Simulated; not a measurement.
## P on Ni(111): change of the work function

Aim: the work function of Ni(111) at several coverages of P (fcc site), and the dipole that each adsorbate carries.

Main program and level: unnamed code; plane-wave DFT, PBE, built-in PAW.

## Step 1: Starting point

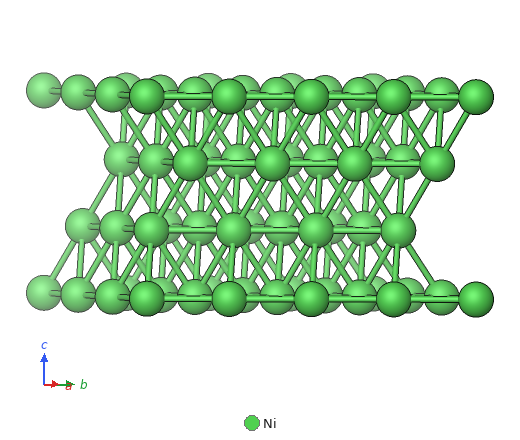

The starting structure, seen from the side, with the c axis up (nickel green). 3×4×1 cells are drawn. Some periodic images of atoms are drawn too.

The cell holds 4 atoms: 4 Ni. Its edges and angles: a = 2.489 Å, b = 2.489 Å, c = 24.097 Å, α = 90.0°, β = 90.0°, γ = 60.0°. Vacuum lies along c.

## Step 2: The clean slab

The bare slab comes first, as the zero from which every change is counted. The two lowest layers are held at bulk places and the upper ones relax. The dipole correction removes the false field that a one-sided slab makes across the periodic vacuum, so each face gets a flat vacuum level of its own.

The input, input.yaml:

```yaml
crystal:
  lattice:
    - [2.4890158698, 0.0, 0.0]
    - [1.2445079349, 2.1555509736, 0.0]
    - [0.0, 0.0, 24.0968188426]
  atoms:
    - { symbol: Ni, position: [0.0, 0.0, 0.3734932839], spin: 0.7 }
    - { symbol: Ni, position: [0.3333333333, 0.3333333333, 0.4578310946], spin: 0.7 }
    - { symbol: Ni, position: [0.6666666667, 0.6666666667, 0.5421689054], spin: 0.7 }
    - { symbol: Ni, position: [0.0, 0.0, 0.6265067161], spin: 0.7 }
magnetization:
  spin_polarized: true
kpoints:
  mp_grid: { grid: [12, 12, 1] }
hamiltonian:
  xc: pbe
scf:
  occupations: { method: fermi_dirac, width: 0.1 }
  convergence: { dr2_threshold: 1.0e-08 }
efield:
  axis: 3
  dipole_correction: true
  ramp_position: 0.97
  ramp_width: 0.06
relax:
  f_tol: 0.02
  max_steps: 60
  constraints: [{ sites: [0, 1] }]
output:
  write_potential: true
  write_density: true
  volumetric_format: npy
```

The run is started by

```bash
> dft run input.yaml --threads 4 --pin off --max-ram 16384MiB --backend cpu --events-out ev --progress --plain --runs-dir out
```

Numbers of over 12 decimals in the logs are rounded to 6 here.

Output:

```text
Engine: dft, aarch64-unknown-linux-gnu
Pseudopotentials: kind: paw
Pseudopotential: Ni, paw, valence charge 18, recommended cutoff 420 eV (normal), Ni.paw
Functional definition: PBE
  parameter kappa = 0.804
  parameter beta = 0.066725
  exchange = pbe_x(kappa = kappa, mu = beta*pi^2/3)
  correlation = pbe_c(beta = beta)
Crystal: 4 atoms, lattice volume = 129.284 Å³
Basis set: ecut = 420 eV, 2439 PW (Γ), exchange–correlation on 36×36×324 points (8 copies of the dense FFT grid, shifted against one another)
Bands: 45, of which v1, the nominal top of the filled ones, is band 36 counted from 1 (35 counted from 0)
Symmetry: 6 space group operations
k-points: 19 of 144 (time reversal used)
Non-local potential: Ni, projectors of the file, l = 0: 3, l = 1: 2, l = 2: 3, l = 3: 1
PAW form: soft (Blöchl's): semilocal exchange-correlation on the pseudo side does not see the compensation charge
PAW one-centre angular grid: Ni, 590 points (default); XC on 64 Gauss nodes
Initial density: superposition of atomic densities (neutral atoms: chi_scale 0, normalization atom)
Starting moments: Σ|m| = 2.8 μB on 4 of 4 sites
Initial wavefunctions: pseudopotential atomic-orbital guess
Functional: x = pbe(κ = 0.804, μ = 0.219515), c = pbe(β = 0.066725)
SCF iter   1: F=—  HF=-23353.905145 eV  |F-HF|=—  |Δ(HF+E_count)|=         —  Δρ=2.86e-2 (↑1.12e-2 ↓2.86e-2)  dr2=2.62e0  dr2_m=2.76e-1  M=2.997 μB ∫|m|=3.146 μB  β_m=1.00  ethr=3.10e-3  p=0.000 e·Å  D=3.58e-13 V/Å  ΔV_dip=-0.00 eV  dr2_dipole=4.80e-7  V_vac-E_F(+/−)=7.25/7.25 eV  ⟨swp⟩=10.9  Hψ=8806  notcnv=0  defer=16
Mixer restart at iter 1: flushing history
efield: sawtooth ramp at fractional position 0.9700 (set: `efield.ramp_position`, or a place that a band, a saddle search or an elastic batch's reference lends), width 0.0600; the density the first Hamiltonian is built on has a dipole p = 0.000 e·Å; the dipole correction subtracts the counter field D = 3.58e-13 V/Å, which shifts the + side's vacuum level by -0.00 eV against the − side's; the planar-averaged density in the ramp window peaks in size at 7.6e-6 e/Å³
preconditioner: auto → LDOS  [metal: Δε(μ)=0.005 eV  Ē_g=7.174 eV  σ=0.100 eV  W_gap=0.01  n_scr=18 (ndim 8)  ℏωp=20.7 eV  f_vac=0.604  D(μ)=7.90/eV (n_scr^D=102)]
spin=Collinear: LDOS preconditioning applied to the charge; magnetization (m = ρ↑ − ρ↓) channel mixes plain (no charge-response kernel on spin).
SCF iter   2: F=—  HF=-23354.537091 eV  |F-HF|=—  |Δ(HF+E_count)|=   6.32e-1  Δρ=1.21e-2 (↑1.21e-2 ↓9.37e-3)  dr2=4.70e-1  dr2_m=6.08e-3  M=2.950 μB ∫|m|=3.239 μB  β_m=0.32  ethr=3.10e-3  p=-0.000 e·Å  D=-1.18e-5 V/Å  ΔV_dip=0.00 eV  dr2_dipole=1.68e-7  V_vac-E_F(+/−)=6.45/6.45 eV  ⟨swp⟩=2.3  Hψ=2954  notcnv=0  defer=39
density mixer auto → msr1: a metal under ldos (density of states about μ 3.85 of a free-electron gas's, 18 screened modes)
SCF iter   3: F=—  HF=-23355.900692 eV  |F-HF|=—  |Δ(HF+E_count)|=    1.36e0  Δρ=6.31e-3 (↑6.31e-3 ↓4.98e-3)  dr2=1.22e-1  dr2_m=5.55e-3  M=2.942 μB ∫|m|=3.263 μB  β_m=0.52  ethr=6.53e-4  p=-0.000 e·Å  D=-2.38e-7 V/Å  ΔV_dip=0.00 eV  dr2_dipole=6.09e-9  V_vac-E_F(+/−)=6.01/6.01 eV  ⟨swp⟩=3.0  Hψ=2841  notcnv=0  defer=40
SCF iter   4: F=—  HF=-23357.393573 eV  |F-HF|=—  |Δ(HF+E_count)|=         —  Δρ=6.98e-3 (↑4.12e-3 ↓6.98e-3)  dr2=1.03e-1  dr2_m=3.75e-3  M=2.826 μB ∫|m|=3.215 μB  β_m=0.52  ethr=1.70e-4  p=-0.000 e·Å  D=-2.46e-6 V/Å  ΔV_dip=0.00 eV  dr2_dipole=3.12e-9  V_vac-E_F(+/−)=5.44/5.44 eV  ⟨swp⟩=3.7  Hψ=3872  notcnv=0  defer=38
SCF iter   5: F=—  HF=-23357.642354 eV  |F-HF|=—  |Δ(HF+E_count)|=   2.49e-1  Δρ=4.88e-3 (↑1.50e-3 ↓4.88e-3)  dr2=3.19e-2  dr2_m=5.57e-3  M=2.736 μB ∫|m|=3.135 μB  β_m=0.76  ethr=1.43e-4  p=0.000 e·Å  D=9.90e-7 V/Å  ΔV_dip=-0.00 eV  dr2_dipole=4.35e-9  V_vac-E_F(+/−)=5.26/5.26 eV  ⟨swp⟩=2.4  Hψ=2763  notcnv=0  defer=40
SCF iter   6: F=—  HF=-23357.693928 eV  |F-HF|=—  |Δ(HF+E_count)|=   5.16e-2  Δρ=2.88e-3 (↑1.47e-3 ↓2.88e-3)  dr2=1.26e-2  dr2_m=1.52e-3  M=2.669 μB ∫|m|=3.070 μB  β_m=0.86  ethr=4.44e-5  p=-0.000 e·Å  D=-5.87e-6 V/Å  ΔV_dip=0.00 eV  dr2_dipole=2.12e-8  V_vac-E_F(+/−)=5.15/5.15 eV  ⟨swp⟩=2.2  Hψ=2708  notcnv=0  defer=40
SCF iter   7: F=—  HF=-23357.694448 eV  |F-HF|=—  |Δ(HF+E_count)|=   5.20e-4  Δρ=2.31e-3 (↑1.35e-3 ↓2.31e-3)  dr2=9.68e-3  dr2_m=5.46e-4  M=2.662 μB ∫|m|=3.065 μB  β_m=0.72  ethr=1.75e-5  p=0.000 e·Å  D=1.37e-5 V/Å  ΔV_dip=-0.00 eV  dr2_dipole=5.02e-8  V_vac-E_F(+/−)=5.06/5.06 eV  ⟨swp⟩=2.7  Hψ=3609  notcnv=0  defer=46
SCF iter   8: F=—  HF=-23357.693229 eV  |F-HF|=—  |Δ(HF+E_count)|=   1.22e-3  Δρ=4.06e-4 (↑1.85e-4 ↓4.06e-4)  dr2=3.64e-4  dr2_m=1.71e-5  M=2.660 μB ∫|m|=3.064 μB  β_m=0.68  ethr=1.34e-5  p=-0.000 e·Å  D=-3.61e-6 V/Å  ΔV_dip=0.00 eV  dr2_dipole=1.02e-8  V_vac-E_F(+/−)=5.09/5.09 eV  ⟨swp⟩=2.0  Hψ=2577  notcnv=0  defer=48
SCF iter   9: F=—  HF=-23357.693190 eV  |F-HF|=—  |Δ(HF+E_count)|=   3.90e-5  Δρ=1.79e-4 (↑7.00e-5 ↓1.79e-4)  dr2=3.02e-5  dr2_m=1.70e-5  M=2.661 μB ∫|m|=3.067 μB  β_m=0.69  ethr=5.05e-7  p=0.000 e·Å  D=3.88e-6 V/Å  ΔV_dip=-0.00 eV  dr2_dipole=1.52e-8  V_vac-E_F(+/−)=5.09/5.09 eV  ⟨swp⟩=3.2  Hψ=3585  notcnv=0  defer=48
SCF iter  10: F=—  HF=-23357.693186 eV  |F-HF|=—  |Δ(HF+E_count)|=   3.73e-6  Δρ=5.06e-5 (↑4.30e-5 ↓5.06e-5)  dr2=1.84e-6  dr2_m=2.32e-6  M=2.661 μB ∫|m|=3.067 μB  β_m=0.80  ethr=4.19e-8  p=-0.000 e·Å  D=-3.65e-6 V/Å  ΔV_dip=0.00 eV  dr2_dipole=5.47e-9  V_vac-E_F(+/−)=5.08/5.08 eV  ⟨swp⟩=2.1  Hψ=2596  notcnv=0  defer=48
SCF iter  11: F=—  HF=-23357.693187 eV  |F-HF|=—  |Δ(HF+E_count)|=   9.69e-7  Δρ=2.04e-5 (↑1.28e-5 ↓2.04e-5)  dr2=6.04e-7  dr2_m=1.91e-7  M=2.661 μB ∫|m|=3.067 μB  β_m=0.87  ethr=2.55e-9  p=0.000 e·Å  D=7.85e-6 V/Å  ΔV_dip=-0.00 eV  dr2_dipole=2.85e-8  V_vac-E_F(+/−)=5.08/5.08 eV  ⟨swp⟩=2.1  Hψ=2536  notcnv=0  defer=48
SCF iter  12: F=—  HF=-23357.693187 eV  |F-HF|=—  |Δ(HF+E_count)|=   2.54e-7  Δρ=1.80e-5 (↑1.52e-5 ↓1.80e-5)  dr2=9.37e-7  dr2_m=1.72e-8  M=2.661 μB ∫|m|=3.067 μB  β_m=0.65  ethr=8.40e-10  p=-0.000 e·Å  D=-1.24e-5 V/Å  ΔV_dip=0.00 eV  dr2_dipole=7.49e-8  V_vac-E_F(+/−)=5.08/5.08 eV  ⟨swp⟩=2.4  Hψ=3336  notcnv=0  defer=48
SCF iter  13: F=—  HF=-23357.693187 eV  |F-HF|=—  |Δ(HF+E_count)|=   2.15e-7  Δρ=3.06e-6 (↑2.12e-6 ↓3.06e-6)  dr2=3.80e-8  dr2_m=2.53e-9  M=2.661 μB ∫|m|=3.067 μB  β_m=0.82  ethr=8.40e-10  p=-0.000 e·Å  D=-2.07e-6 V/Å  ΔV_dip=0.00 eV  dr2_dipole=9.62e-9  V_vac-E_F(+/−)=5.08/5.08 eV  ⟨swp⟩=2.1  Hψ=2509  notcnv=0  defer=48
[...]
density mixer auto → msr1: a metal under ldos (density of states about μ 3.54 of a free-electron gas's, 18 screened modes)
SCF iter   3: F=—  HF=-23357.695252 eV  |F-HF|=—  |Δ(HF+E_count)|=   3.46e-6  Δρ=3.61e-4 (↑3.61e-4 ↓2.26e-4)  dr2=1.98e-4  dr2_m=3.76e-5  M=2.664 μB ∫|m|=3.069 μB  β_m=0.44  ethr=1.15e-6  p=0.001 e·Å  D=1.05e-3 V/Å  ΔV_dip=-0.03 eV  dr2_dipole=3.96e-5  V_vac-E_F(+/−)=5.05/5.08 eV  ⟨swp⟩=1.8  Hψ=2160  notcnv=0  defer=48
SCF iter   4: F=—  HF=-23357.695307 eV  |F-HF|=—  |Δ(HF+E_count)|=   5.46e-5  Δρ=1.71e-4 (↑1.71e-4 ↓1.57e-4)  dr2=3.30e-5  dr2_m=2.06e-5  M=2.663 μB ∫|m|=3.067 μB  β_m=0.46  ethr=2.74e-7  p=0.001 e·Å  D=8.26e-4 V/Å  ΔV_dip=-0.02 eV  dr2_dipole=2.45e-8  V_vac-E_F(+/−)=5.06/5.08 eV  ⟨swp⟩=1.5  Hψ=1942  notcnv=0  defer=48
SCF iter   5: F=—  HF=-23357.695322 eV  |F-HF|=—  |Δ(HF+E_count)|=   1.50e-5  Δρ=7.39e-5 (↑5.22e-5 ↓7.39e-5)  dr2=5.11e-6  dr2_m=4.02e-6  M=2.662 μB ∫|m|=3.067 μB  β_m=0.61  ethr=4.58e-8  p=0.000 e·Å  D=6.00e-4 V/Å  ΔV_dip=-0.01 eV  dr2_dipole=8.35e-7  V_vac-E_F(+/−)=5.07/5.08 eV  ⟨swp⟩=2.2  Hψ=2990  notcnv=0  defer=48
SCF iter   6: F=—  HF=-23357.695328 eV  |F-HF|=—  |Δ(HF+E_count)|=   6.07e-6  Δρ=4.54e-5 (↑4.33e-5 ↓4.54e-5)  dr2=5.56e-6  dr2_m=7.72e-7  M=2.661 μB ∫|m|=3.066 μB  β_m=0.57  ethr=7.10e-9  p=0.000 e·Å  D=4.49e-4 V/Å  ΔV_dip=-0.01 eV  dr2_dipole=1.55e-7  V_vac-E_F(+/−)=5.07/5.08 eV  ⟨swp⟩=3.1  Hψ=3523  notcnv=0  defer=48
SCF iter   7: F=—  HF=-23357.695328 eV  |F-HF|=—  |Δ(HF+E_count)|=   4.71e-7  Δρ=2.52e-5 (↑2.52e-5 ↓1.49e-5)  dr2=2.59e-6  dr2_m=2.45e-7  M=2.661 μB ∫|m|=3.065 μB  β_m=0.52  ethr=7.10e-9  p=0.000 e·Å  D=3.65e-4 V/Å  ΔV_dip=-0.01 eV  dr2_dipole=9.20e-7  V_vac-E_F(+/−)=5.07/5.08 eV  ⟨swp⟩=2.1  Hψ=2796  notcnv=0  defer=48
SCF iter   8: F=—  HF=-23357.695328 eV  |F-HF|=—  |Δ(HF+E_count)|=   1.09e-7  Δρ=1.02e-5 (↑9.83e-6 ↓1.02e-5)  dr2=4.19e-8  dr2_m=1.01e-7  M=2.661 μB ∫|m|=3.065 μB  β_m=0.69  ethr=3.59e-9  p=0.000 e·Å  D=3.80e-4 V/Å  ΔV_dip=-0.01 eV  dr2_dipole=2.31e-9  V_vac-E_F(+/−)=5.07/5.08 eV  ⟨swp⟩=2.4  Hψ=2348  notcnv=0  defer=48
SCF iter   9: F=—  HF=-23357.695329 eV  |F-HF|=—  |Δ(HF+E_count)|=   1.88e-7  Δρ=4.90e-6 (↑4.06e-6 ↓4.90e-6)  dr2=1.37e-7  dr2_m=1.16e-8  M=2.660 μB ∫|m|=3.065 μB  β_m=0.62  ethr=5.82e-11  p=0.000 e·Å  D=3.76e-4 V/Å  ΔV_dip=-0.01 eV  dr2_dipole=2.32e-9  V_vac-E_F(+/−)=5.07/5.08 eV  ⟨swp⟩=3.1  Hψ=3692  notcnv=0  defer=48
SCF iter  10: F=—  HF=-23357.695329 eV  |F-HF|=—  |Δ(HF+E_count)|=   1.71e-9  Δρ=2.50e-6 (↑2.50e-6 ↓2.28e-6)  dr2=2.54e-8  dr2_m=3.15e-9  M=2.660 μB ∫|m|=3.065 μB  β_m=0.56  ethr=5.82e-11  p=0.000 e·Å  D=3.70e-4 V/Å  ΔV_dip=-0.01 eV  dr2_dipole=7.77e-9  V_vac-E_F(+/−)=5.07/5.08 eV  ⟨swp⟩=2.3  Hψ=3260  notcnv=0  defer=48
SCF iter  11: F=—  HF=-23357.695329 eV  |F-HF|=—  |Δ(HF+E_count)|=   4.01e-9  Δρ=1.37e-6 (↑1.37e-6 ↓1.25e-6)  dr2=3.06e-9  dr2_m=1.07e-9  M=2.660 μB ∫|m|=3.065 μB  β_m=0.56  ethr=3.52e-11  p=0.000 e·Å  D=3.74e-4 V/Å  ΔV_dip=-0.01 eV  dr2_dipole=4.16e-10  V_vac-E_F(+/−)=5.07/5.08 eV  ⟨swp⟩=2.0  Hψ=2494  notcnv=0  defer=48
SCF iter  12: F=—  HF=-23357.695329 eV  |F-HF|=—  |Δ(HF+E_count)|=  2.91e-11  Δρ=9.58e-7 (↑9.58e-7 ↓4.74e-7)  dr2=1.32e-9  dr2_m=5.62e-10  M=2.660 μB ∫|m|=3.065 μB  β_m=0.78  ethr=4.26e-12  p=0.000 e·Å  D=3.75e-4 V/Å  ΔV_dip=-0.01 eV  dr2_dipole=6.95e-11  V_vac-E_F(+/−)=5.07/5.08 eV  ⟨swp⟩=2.1  Hψ=2475  notcnv=0  defer=48
SCF iter  13: F=—  HF=-23357.695329 eV  |F-HF|=—  |Δ(HF+E_count)|=   1.55e-9  Δρ=2.67e-6 (↑4.00e-7 ↓2.67e-6)  dr2=1.68e-8  dr2_m=1.71e-9  M=2.660 μB ∫|m|=3.065 μB  β_m=0.89  ethr=1.84e-12  p=0.000 e·Å  D=3.77e-4 V/Å  ΔV_dip=-0.01 eV  dr2_dipole=1.69e-11  V_vac-E_F(+/−)=5.07/5.08 eV  ⟨swp⟩=2.1  Hψ=2451  notcnv=0  defer=48
SCF iter  14: F=-23357.695329 eV  HF=-23357.695329 eV  |F-HF|=3.21e-9  |Δ(HF+E_count)|=  6.80e-10  Δρ=9.79e-7 (↑4.19e-7 ↓9.79e-7)  dr2=3.30e-9  dr2_m=1.18e-10  M=2.660 μB ∫|m|=3.065 μB  ethr=1.84e-12  p=0.000 e·Å  D=3.78e-4 V/Å  ΔV_dip=-0.01 eV  dr2_dipole=6.52e-10  V_vac-E_F(+/−)=5.07/5.08 eV  ⟨swp⟩=6.4  Hψ=10591  notcnv=0
SCF 3 converged in 14 iterations: F = -23357.695329 eV  dr2 = 3.30e-9
relax step   3: F+E_penalty+E_count = -23357.69532856 eV  Δ(F+E_penalty+E_count) = -7.169e-4 eV  max|allowed force component| = 2.492e-3 eV/Å  Δτ_max = 0.0193 Å  (14 SCF iters, accepted)
NSCF: frozen V_eff on 19 k-points
the band table was solved once a step of the walk had ended and its energy, with any forces and stress, was formed, with the checks that follow a solve (9205 applications of the Hamiltonian). They found nothing against the state; the energy, forces and stress were not computed again (output.eigenvalues in the input reference)
WARN: The output density's exchange-correlation potential varies sharply where the density is thin. Do not read a vacuum level from v_tot or v_xc, or from such a field of the output density. On a cell that repeats whose density bears no net charge and no dipole along the vacuum's axis use v_es (v_loc + v_h of the components); under efield.dipole_correction with no amplitude use v_es + v_field, which holds any externa [...]
SCF converged after 14 iterations
Magnetization: 2.6604 μB (37.3302 up, 34.6698 down)
Absolute magnetization: 3.0681 μB (∫|ρ↑−ρ↓|, with the PAW one-centre terms)
Spin contamination: 0.0397 ħ² per cell (⟨S²⟩ above its minimum at these occupations)
Per-site moments (μB) at R_I (Å): [(0.697093, 1.026719), (0.715500, 1.024444), (0.716982, 1.017614), (0.700575, 1.017614)]
Free energy (F): -23357.695329 eV
Harris-Foulkes:  -23357.695329 eV  (|F-HF|=3.21e-9)
Internal energy: -23357.459514 eV  (E = F + TS)
E sigma→0 (E₀):  -23357.577421 eV
Entropy (-TS):   -0.235815 eV (-58.954 meV/atom)
Fermi energy:    2.806611 eV
Dipole field:    D = 0.000421 V/Å  (p = 0.000301 e·Å, saw-weighted, corrected)
Work function:   Φ+ = 5.0720 eV   Φ− = 5.0821 eV
Levels:          The Fermi level and band energies are counted from a zero that moves with the ramp; work functions are not
--- Per-component energies (eV) ---
  E_band       = -2233.047899
  E_kinetic    = 1126.070205
  E_local      = -172553.849253  (includes V_loc(G=0)·N_el)
  E_nonlocal   = 2547.333315
  E_hartree    = 84594.355763
  E_xc         = -336.334421
  E_vxc        = -433.429845  (∫ρ·V_xc dr)
  E_paw        = -6522.740077  (= ΣΔE_a)
  E_vpaw       = -2107.890493  (= ΣTr[D̂ρ^β])
  E_aug_tail   = 0.002094  (compensation charges beyond the density's cutoff)
  E_efield     = 0.000000  (sawtooth field / dipole correction)
  E_vefield    = 0.000308  (∫n·V_field dr)
  E_ewald      = 67787.702860
  E_smearing   = -0.235815  (= −TS)
  E_closure    = -0.000000  (closes the sum)
  Σ components = -23357.695329   (vs F -23357.695329, Δ=0.00e0)
--- Forces (eV/Å), atoms counted from 1 ---
  atom   1  Ni    -0.00000000    -0.00000000     0.14360150
  atom   2  Ni    -0.00000000     0.00000000    -0.14452133
  atom   3  Ni     0.00000000     0.00000000    -0.00158587
  atom   4  Ni    -0.00000000     0.00000000     0.00249198
  max |Σ_I F_I| component: 1.37e-5 eV/Å
--- Band table (eV; the first three rows and the last of 38) ---
  k-point 0 ↑: bands = [... 32 lower, 1.4980, 1.6464, 1.6464, 2.0208, 2.0208, 2.1301, 2.1788, 2.1788, ... 5 higher]
  k-point 1 ↑: bands = [... 32 lower, 1.4402, 1.5080, 1.6627, 1.6938, 1.8504, 2.0182, 2.1827, 2.7997, ... 5 higher]
  k-point 2 ↑: bands = [... 32 lower, 1.2167, 1.3936, 1.5035, 1.6730, 2.0108, 2.1822, 2.1914, 3.6577, ... 5 higher]
  k-point 18 ↓: bands = [... 32 lower, 2.7441, 2.8850, 2.8850, 2.8927, 7.8453, 8.0826, 8.0958, 8.8517, ... 5 higher]
--- Relaxed structure (3 steps of the walk, 3 accepted, 0 SCFs on fresh bases) ---
  F+E_penalty+E_count = -23357.69532856 eV   max|allowed force component| = 2.492e-3 eV/Å
  atoms:
    - { symbol: Ni, position: [0.0, 0.0, 0.373493] }
    - { symbol: Ni, position: [0.333333, 0.333333, 0.4578310946] }
    - { symbol: Ni, position: [0.666667, 0.666667, 0.541888] }
    - { symbol: Ni, position: [0, 0.0, 0.625102] }
```

Elapsed: 22 s, on 4 threads of Arm Neoverse V2, shared host; peak memory 0.53 GiB.

Relaxation path:

| step | energy less that of the first step (eV) | largest force component (eV/Å) |
| --- | --- | --- |
| 1 | 0.0000 | 0.1468 |
| 2 | -0.0014 | 0.0868 |
| 3 | -0.0021 | 0.0025 |

The run keeps the 6 symmetry operations that it works with, so distortions that break them were not tested.

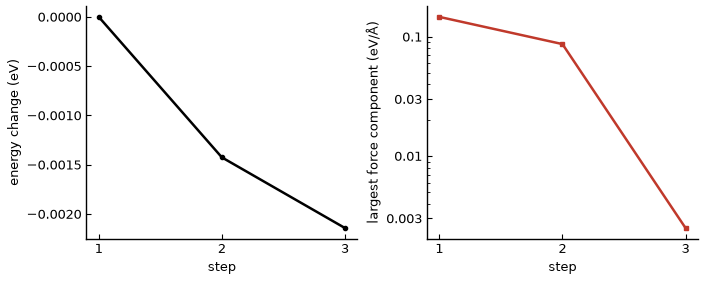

Energy and largest force along the relaxation.

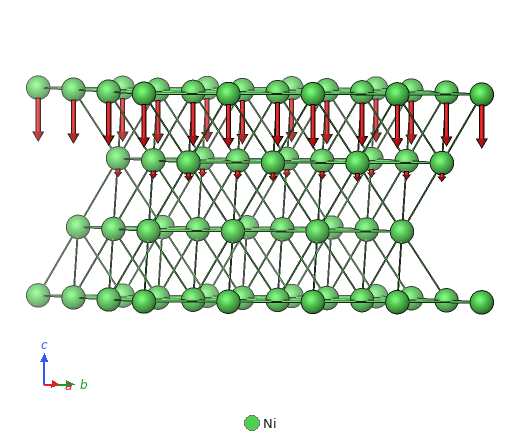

Displacements in the relaxation, exaggerated; the longest in the cell stands for 0.03 Å. 3×4×1 cells are drawn. Some periodic images of atoms are drawn too.

The atoms that moved most (Å):

| atom | dx | dy | dz | length |
| --- | --- | --- | --- | --- |
| Ni4 | 0.000 | 0.000 | -0.034 | 0.034 |
| Ni3 | 0.000 | 0.000 | -0.007 | 0.007 |

This step gave:

```yaml
energy_at_zero_smearing: -23357.5774 eV
total_moment: 2.660 μB
site_moments: 0.6971, 0.7155, 0.7170, 0.7006 μB
work_function_upper_face: 5.072 eV
dipole_along_the_normal: 3.01e-4 e·Å
```

Running mean over 2.032 Å of the planar mean; the ramp of the sawtooth is left out. The electron's electrostatic potential energy less the Fermi level by z:

| z (Å) | electron's electrostatic potential energy less the Fermi level (eV) |
| --- | --- |
| 3 | 5.08 |
| 4 | 5.08 |
| 5 | 5.08 |
| 6 | 5.03 |
| 7 | 4.40 |
| 8 | -3.19 |
| 9 | -10.0 |
| 10 | -10.3 |
| 11 | -10.4 |
| 12 | -10.5 |
| 13 | -10.4 |
| 14 | -10.6 |
| 15 | -10.2 |
| 16 | -3.97 |
| 17 | 4.26 |
| 18 | 5.01 |
| 19 | 5.07 |
| 20 | 5.07 |
| 21 | 5.07 |

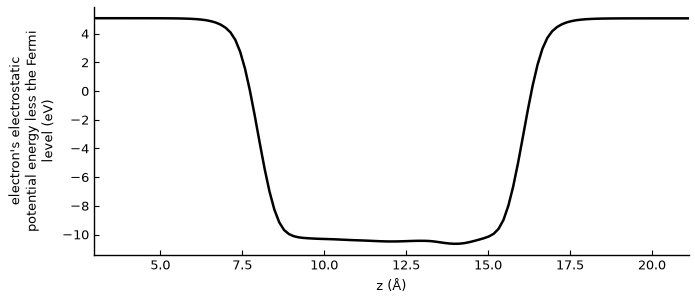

Electron's electrostatic potential energy less the Fermi level against z.

Site moment by atom:

| atom | site moment (μB) |
| --- | --- |
| Ni1 | 0.697 |
| Ni2 | 0.715 |
| Ni3 | 0.717 |
| Ni4 | 0.701 |

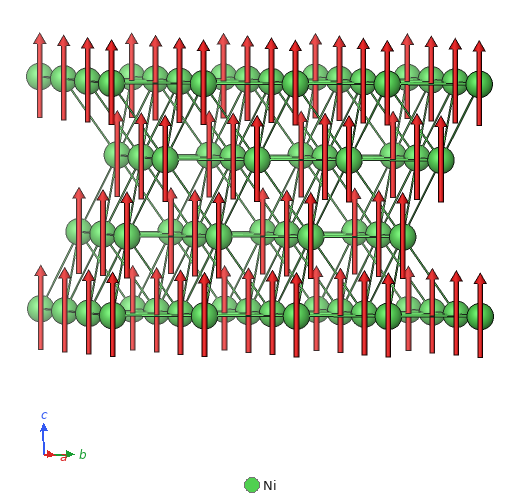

Site moment as arrows, the longest 0.717 μB. Up and down stand for the sign. Arrows give size and sign along the axis of quantisation, drawn up and down the page. 3×4×1 cells are drawn. Some periodic images of atoms are drawn too.

The relaxation took 3 steps and lowered the energy by 0.0021 eV; the largest force on the free atoms ends at 0.0025 eV/Å.

The work function of the upper face is 5.07 eV.

[end of part 1 of 4]

[Logs are printed without paths, hosts, clocks, repeated set-up lines and the standing remarks that a program may print on its own settings, such as how far it seeks lower states.]

[Hosts, paths, dates, database ids (printed as entryN), source tags and the programs' standing remarks are cut or masked in the printed files.]

[Maps of the electrostatic potential energy from the program leave out the sawtooth potential of an applied field or a dipole correction, so their vacuum need not be flat; planar profiles and work functions include it.]
